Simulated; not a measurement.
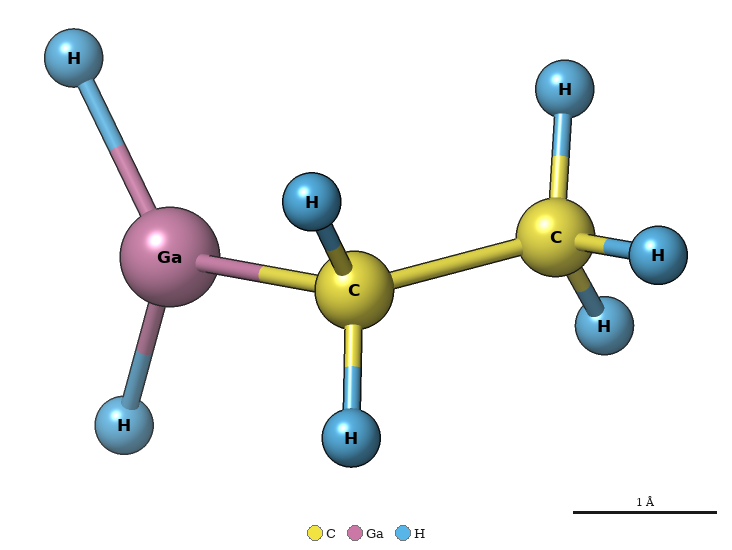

The picture shows the input geometry.

The calculation was set up as follows.

```yaml
crystal:
  periodic: [false, false, false]
  atoms:
    - {symbol: C, position_ang: [-1.024898, 0.450708, -0.628544]}
    - {symbol: C, position_ang: [-0.092637, -0.683977, -0.195141]}
    - {symbol: Ga, position_ang: [1.367961, -0.006803, 0.954537]}
    - {symbol: H, position_ang: [-1.834647, 0.083618, -1.266383]}
    - {symbol: H, position_ang: [-0.495348, 1.220519, -1.197584]}
    - {symbol: H, position_ang: [-1.493898, 0.944959, 0.227465]}
    - {symbol: H, position_ang: [-0.659540, -1.445994, 0.346680]}
    - {symbol: H, position_ang: [0.336930, -1.168968, -1.076297]}
    - {symbol: H, position_ang: [1.201455, 0.051544, 2.520533]}
    - {symbol: H, position_ang: [2.694621, 0.554406, 0.314745]}
basis:
  gaussian: {orbitals: def2-SVP}
hamiltonian: {xc: {name: revPBE}, dispersion: d4}
md: {timestep: 2 fs, n_steps: 50, ensemble: nve, temperature: 700, initial_velocities: maxwell_boltzmann, seed: 64}
```

It was started with:

```sh
dft run in.yaml --threads 4 --pin off --events-out ev --progress --plain --max-ram 10444MiB
```

Result (its end):

```
mean field -54552.33212279 eV, -2004.7612286136 hartree, gradient 1.4e-5 eV, S^2 0.000000; 1 other end points of the search recorded, 0 dependent functions left out
the calculation of the forces begins
reference -54552.33217116 eV, -2004.7612303913 hartree; 25, 25 occupied and 70, 70 virtual orbitals, 1077 factors
md step    50: t =   100.00 fs  T =   273.7 K  F+E_penalty+E_count = -54552.84573953 eV  E_kin = 0.282989 eV  conserved = -54552.56275008 eV  (28 SCF iters, 7 dispersion substeps)
Total energy: -54552.84578790 eV, -2004.7801054585 hartree
Atom 0 at    -1.043381     0.422999    -0.611507 Å, force    -0.340470     1.577574     0.844777 eV/Å
Atom 1 at    -0.105498    -0.679055    -0.254023 Å, force     1.983323    -0.939427    -0.795015 eV/Å
Atom 2 at     1.371900    -0.003546     0.965988 Å, force    -0.466317     0.135320     0.853763 eV/Å
Atom 3 at    -1.835080    -0.020873    -1.178380 Å, force    -1.369749    -0.100090    -0.689051 eV/Å
Atom 4 at    -0.733625     1.342180    -1.144369 Å, force     0.709902    -0.204330    -0.333223 eV/Å
Atom 5 at    -1.426235     0.858762     0.340273 Å, force    -0.563756    -0.188964    -0.139864 eV/Å
Atom 6 at    -0.756358    -1.550268    -0.061535 Å, force     0.259588    -0.237784     0.834541 eV/Å
Atom 7 at     0.514509    -1.064585    -1.137922 Å, force    -0.509119     0.511621     0.483742 eV/Å
Atom 8 at     1.300458     0.815811     2.446315 Å, force    -0.179533    -0.548249    -0.934842 eV/Å
Atom 9 at     2.786929    -0.094717     0.311324 Å, force     0.476132    -0.005670    -0.124827 eV/Å
Dipole moment:    -0.175253    -0.086622    -0.114353 e Å
```

Self-consistency was reached.

Time and hardware: the calculation behind this (10 atoms in its input) needed 27 s (wall time) on 4 threads of Intel Xeon Platinum 8488C. The host was shared with other jobs. The program was a development build.
